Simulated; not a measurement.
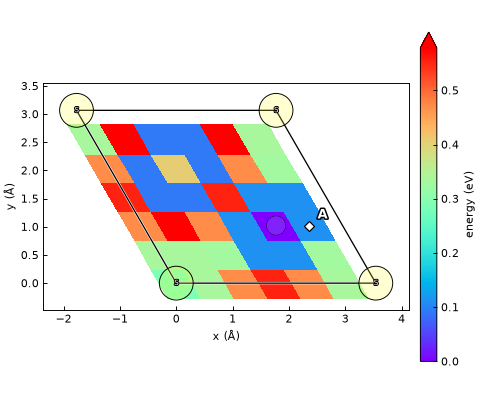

N on a two-dimensional sheet of ZrS₂ of the 1H type (12 atoms of substrate and one adsorbate in a 2 × 2 cell). N is moved over the surface cell; relaxed at each place: the height of the adsorbate's atoms; substrate rigid; the origin of the map has the adsorbate above S5. Places are given modulo a cell vector. The map is drawn in real space over the plane of the surface. The scan uses a 6 × 6 grid; 10 points were computed and 26 follow by symmetry. Places are given in fractions of the 1 × 1 surface cell. Energies: eV, counted from the lowest grid point. Energies and slopes of some neighbouring points disagree (a jump in structure or state, or too coarse a mesh). At some places the adsorbate sinks to or below the level of the top layer. The magnetic moment jumps between some neighbouring points. All numbers below come from DFT PBE+D3(BJ), scalar-relativistic, plane waves, PAW. Settings: cutoff 420 eV, k-mesh 6×6×1, gaussian smearing 0.05 eV, spin-polarised.

The picture shows one coloured cell a grid point, labelled circles for the atoms of the top layer and small ones for the second layer, the outline of one cell of the plane, one colour for all values above the top of the scale, the point A.

### Which way does the force act at A, and how strong is it?

A, at (5/6, 2/6) of the cell vectors, is not a stationary point. The computed force is 0.68 eV/Å in the plane, pointing down and left in the picture (components −0.44 and −0.52 eV/Å).

PAW datasets: the set soft_1.

Time and hardware: the run behind this (13 atoms in its input) took 11 min on 4 threads of AMD EPYC 9R45 (Zen 5). The command was `dft run input.yaml --threads 4 --pin off --max-ram 12288MiB --backend cpu --events-out ev --progress --plain --runs-dir out`. The host was shared, and the program was a development build.
